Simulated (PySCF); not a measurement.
**Excited-state calculation, with input and output: C$_{2}$H$_{6}$Cl$_{4}$Si$_{2}$**

System: C$_{2}$H$_{6}$Cl$_{4}$Si$_{2}$, SMILES C[Si](C)(Cl)[Si](Cl)(Cl)Cl.
Method: TDDFT CAM-B3LYP/def2-SVPD, vertical, IEF-PCM chloroform (non-equilibrium linear response), core orbitals frozen in the response (PySCF 2.14.0).

The geometry comes from this level: PBE0-D3(BJ)/def2-SVP. It belongs to a series of runs on one base structure; here: solvent chloroform.

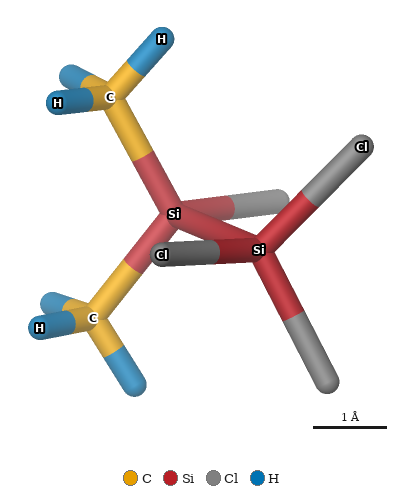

Fig. 1: The structure (stick view, seen at a tilt).

## Input file
```
{"job": {"kind": "uv", "xc": "CAM-B3LYP", "basis": "def2-SVPD", "solvent": "chloroform", "nstates": 6, "ntriplets": 0}, "charge": 0, "multiplicity": 1}
C     -0.329809    -1.611463    -0.946489
Si    -0.349887    -0.270707     0.349487
C     -1.508544     1.138635    -0.037962
Cl    -0.848390    -1.086440     2.198135
Si     1.805379     0.581159     0.583679
Cl     1.855249     2.132253     1.937003
Cl     3.154304    -0.850636     1.184132
Cl     2.414622     1.297806    -1.258303
H     -1.328989    -2.060019    -1.058770
H      0.381683    -2.405159    -0.673441
H     -0.023158    -1.186933    -1.915628
H     -1.216122     1.617181    -0.986108
H     -2.543981     0.775672    -0.129475
H     -1.471866     1.895493     0.759533
```

The first line tells a small driver script what to run in PySCF; the rest is the geometry in Å.

Command:
```bash
OMP_NUM_THREADS=1 python <driver script> task.json out
```

## The program's output
```
coarse grid: 15640 points
cycle   1  E = -2498.7144715178  dE =  6.998e-01  |g| = 5.547e-01  |ddm| = 5.146e+00
cycle   2  E = -2498.7222001579  dE = -7.729e-03  |g| = 5.522e-01  |ddm| = 2.117e+00
cycle   3  E = -2498.8079866319  dE = -8.579e-02  |g| = 3.224e-02  |ddm| = 1.019e+00
cycle   4  E = -2498.8083233031  dE = -3.367e-04  |g| = 1.636e-02  |ddm| = 1.142e-01
cycle   5  E = -2498.8084034030  dE = -8.010e-05  |g| = 2.919e-03  |ddm| = 3.443e-02
cycle   6  E = -2498.8084066003  dE = -3.197e-06  |g| = 1.020e-03  |ddm| = 8.045e-03
final grid: 125488 points
cycle   7  E = -2499.0825591211  dE = -1.994e-05  |g| = 4.332e-03  |ddm| = 5.627e-02
cycle   8  E = -2499.0825601627  dE = -1.042e-06  |g| = 3.845e-03  |ddm| = 1.286e-02
cycle   9  E = -2499.0825639122  dE = -3.750e-06  |g| = 2.236e-04  |ddm| = 5.585e-03
cycle  10  E = -2499.0825639262  dE = -1.401e-08  |g| = 6.721e-05  |ddm| = 5.872e-04
cycle  11  E = -2499.0825639278  dE = -1.562e-09  |g| = 1.679e-05  |ddm| = 2.285e-04
cycle  12  E = -2499.0825639279  dE = -8.231e-11  |g| = 5.207e-06  |ddm| = 3.865e-05
```

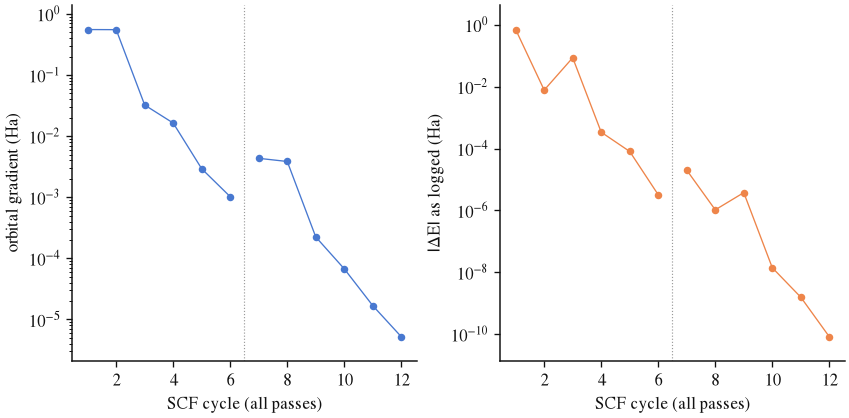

Fig. 2: Convergence of the self-consistent field: orbital gradient and size of the energy change against the SCF cycle. The dotted line marks the change from a coarse to the final integration grid. The first 6 cycles use a coarse grid, the final grid takes over at cycle 7, and the field converges after 12 cycles in all.

```
converged SCF energy = -2499.0825639279

Static polarisability (au): isotropic 161.882, principal 159.027 161.135 165.484

Singlet excitations
state   eV       nm        f      main configurations
  1   6.5763    188.5   0.07831   H->L 0.80, H->L+1 0.14
  2   6.8775    180.3   0.09893   H->L+2 0.88
  3   6.9119    179.4   0.23759   H->L+1 0.69, H->L 0.13
  4   7.4087    167.3   0.00628   H-1->L 0.78, H-1->L+1 0.12
  5   7.6674    161.7   0.00012   H-2->L+1 0.60, H-2->L 0.19
  6   7.8485    158.0   0.05570   H->L+3 0.64, H-5->L 0.10, H-3->L+1 0.08
```

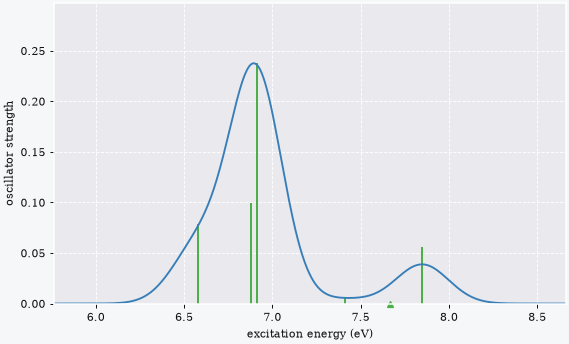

Fig. 3: Computed excitations as sticks (degenerate states added up, dark ones marked on the axis), with a Gaussian envelope of 0.35 eV full width at half maximum, scaled to the tallest. Of the 6 states the lowest lies at 6.58 eV (f = 0.078); the strongest line is at 6.91 eV, or 179 nm (f = 0.238).

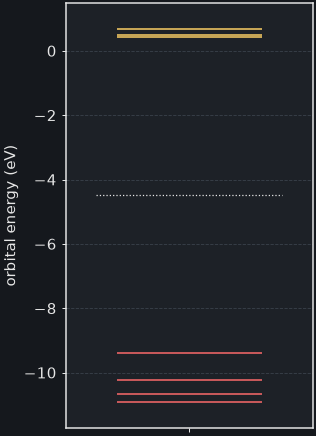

Fig. 4: Orbital energies near the frontier; the dotted line parts filled from empty levels, and levels within 0.02 eV of each other stand side by side. Highest filled −9.39 eV, lowest empty 0.44 eV, 9.83 eV apart.

## Results in brief

| quantity | value |
| --- | --- |
| outcome | converged |
| total energy | −2499.082564 hartree |
| HOMO | −9.39 eV |
| LUMO | 0.44 eV |
| dipole moment | 3.62 D |
| mean polarisability | 161.88 a.u. |
| lowest excitation | 6.58 eV |
| hardware | 1 CPU thread, shared host |
| wall time | 69 s |
| peak memory | 1.2 GiB |

Hardware: one thread of Arm Neoverse V1. The machine was shared with other jobs.
